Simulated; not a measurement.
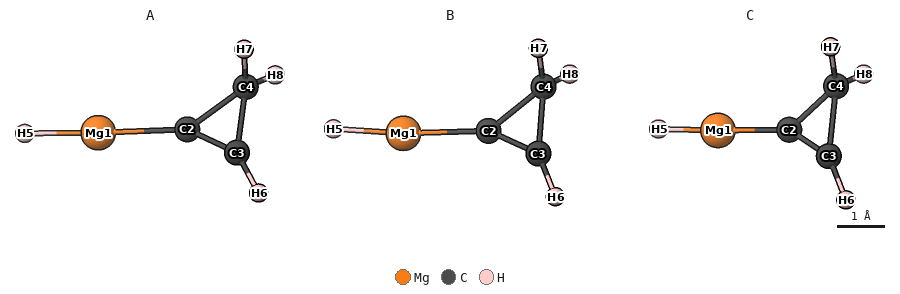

3 geometries from one relaxation of C3H4Mg, in shuffled order. A ball-and-stick model, seen at a tilt.



All numbers below come from an electronic-structure code, RKS PBE-D4/def2-SVP. Settings: force threshold 0.03 eV/Å; at most 250 steps.

Order the frames from highest to lowest energy.

C, B, A. They are steps 0, 3, 10, at +105.5 kcal/mol, +3.64 kcal/mol relative to the last. Over 10 geometry steps the energy falls by 105.5 kcal/mol. The largest force component goes from 10 to 0.017 eV/Å. H5 moves most after the best rigid fit: 0.78 Å. By element the largest moves are H 0.78 Å, Mg 0.45 Å, C 0.23 Å. Among the contacts that change: Mg1–C2 1.655 → 2.061 Å, Mg1–H5 1.382 → 1.706 Å, C2–C4 1.380 → 1.567 Å, C2–C3 1.156 → 1.326 Å. Among the angles between lasting bonds that change: C3–C2–C4 76.3° → 60.9°, C2–C3–C4 58.2° → 67.6°, Mg1–C2–C4 135.1° → 144.5°. Cost: 14 s on 2 threads of Arm Neoverse V2, with other jobs on the host.
